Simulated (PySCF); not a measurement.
System: C$_{9}$H$_{21}$InO (In(OCMe2)Et3).

The calculation's input:

```
{"job": {"kind": "uv", "xc": "B3LYP", "basis": "def2-SVPD", "ip": false, "nstates": 10}, "charge": 0, "multiplicity": 1}
In    -0.269673     0.139216    -1.063058
O     -0.151275     0.132099     1.365213
C      0.368530    -0.680967     2.111195
C      0.260751    -0.520912     3.596069
C      1.104921    -1.875702     1.583123
H     -0.124957    -1.447601     4.049696
H      1.265614    -0.357293     4.018418
H     -0.389521     0.326231     3.844207
H      1.651577    -1.611440     0.667441
H      0.355080    -2.636177     1.307074
H      1.783069    -2.314264     2.326575
C      1.908437     0.285274    -1.374672
C      2.302252     1.216755    -2.517178
H      2.327518    -0.722386    -1.541250
H      2.345130     0.647943    -0.426978
H      3.397049     1.305349    -2.639475
H      1.904953     0.872042    -3.486469
H      1.914602     2.237282    -2.363804
C     -1.427180     1.996605    -1.126615
C     -0.785628     3.128664    -0.332462
H     -2.440383     1.781015    -0.747923
H     -1.556600     2.287899    -2.183365
H     -1.382594     4.058501    -0.357829
H     -0.657212     2.857202     0.728074
H      0.216287     3.383594    -0.716417
C     -1.262845    -1.819178    -1.216049
C     -2.428338    -2.012986    -0.252749
H     -0.510679    -2.617080    -1.091986
H     -1.617724    -1.910466    -2.257531
H     -2.917693    -2.998037    -0.361897
H     -2.117867    -1.929534     0.803190
H     -3.209740    -1.249839    -0.401009
```

Run with:

```sh
OMP_NUM_THREADS=2 python probes_run.py task.json out
```

Geometry: PBE0-D3(BJ)/def2-SVP; core potentials replace the inner electrons of In.

Computed with B3LYP/def2-SVPD, SCF density, gas phase, scalar-relativistic core potentials on the heavy atoms (PySCF 2.14.0).

> Predict the electron density and electron localisation function between the atoms.

C–O (1.22 Å): the density is about 3.3 e/Å³ at the midpoint; the ELF peaks at about 0.85 between the atoms (a multiple bond).
C–C (1.50 Å): ρ is about 1.8 e/Å³ halfway; the ELF peaks at about 0.95 between the atoms; localised, covalent bonding.
C–In (2.19 Å): ρ is about 0.62 e/Å³ halfway; the ELF peaks at about 0.90 in the valence shell of C, 0.7 Å from its nucleus, and drops to about 0.15 between the two atoms.
In–O (2.43 Å): ρ is about 0.25 e/Å³ halfway; the ELF is about 0.10 at the midpoint.

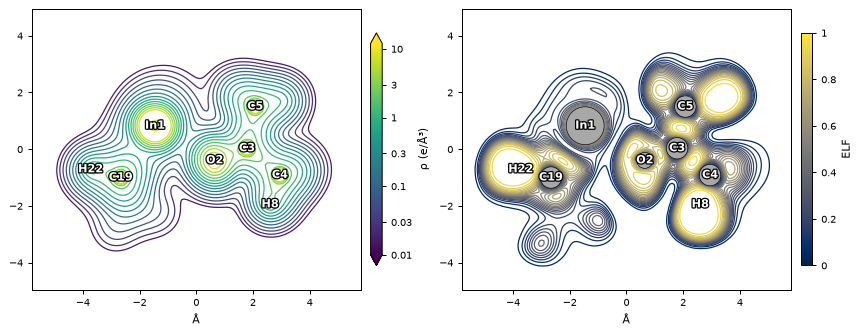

Computed electron density and electron localisation function on the plane of atoms C4, C3 and C5, in this order. Grey discs cover the atomic cores in the ELF map. 

Cost: the TDDFT B3LYP/def2-SVPD run behind this (32 atoms in its input) needed 3.4 min of wall time on 2 threads of Intel Xeon Platinum 8259CL, with a peak memory of 3.2 GiB. The host was shared, so the time is rough.
